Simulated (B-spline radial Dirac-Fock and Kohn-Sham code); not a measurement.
Neutral darmstadtium. Method: Dirac partial waves in the static Dirac–Fock field with Furness–McCarthy exchange, no polarisation or absorption (computed with a B-spline radial code).

Before looking at the plot, say what to expect. Its caption: Differential cross section for elastic electron scattering and the Sherman function against angle at 51.1 eV, 46.5 keV and 116 keV, computed at the marked angles.

At 51.1 eV the cross section is 55.3 bohr²/sr at 0°, 1.1 at 90° and 1.1 at 180°, with minima near 75° and 135°; among the marked angles the Sherman function is largest in size at 90° (−0.64), though it can peak far more sharply between them at a deep minimum; the integral is 43.3 bohr². At 46.5 keV the cross section is 550 bohr²/sr at 0°, 0.0011 at 90° and 0.0014 at 180°, with a minimum near 105°; among the marked angles the Sherman function is largest in size at 120° (−0.65), though it can peak far more sharply between them at a deep minimum; the integral is 1.71 bohr². At 116 keV the cross section is 801 bohr²/sr at 0°, 3.5 × 10⁻⁴ at 90° and 2.1 × 10⁻⁴ at 180°, without a marked minimum on this grid; among the marked angles the Sherman function is largest in size at 120° (−0.69); the integral is 1.04 bohr². The model is rough under about 200 eV.

The computed plot:

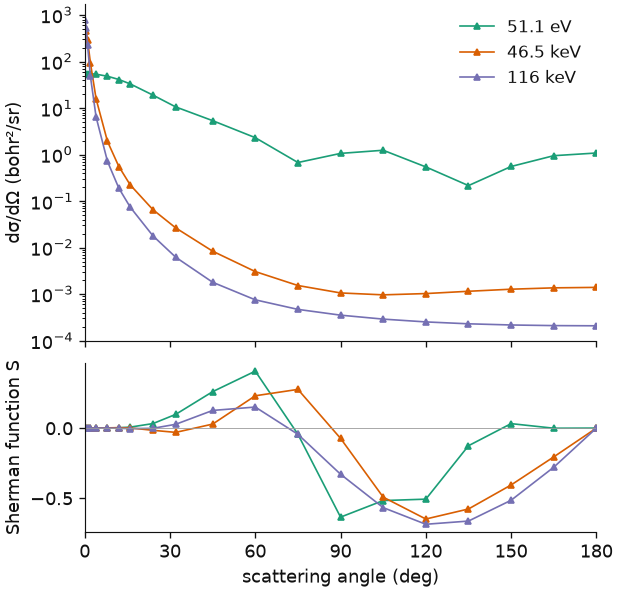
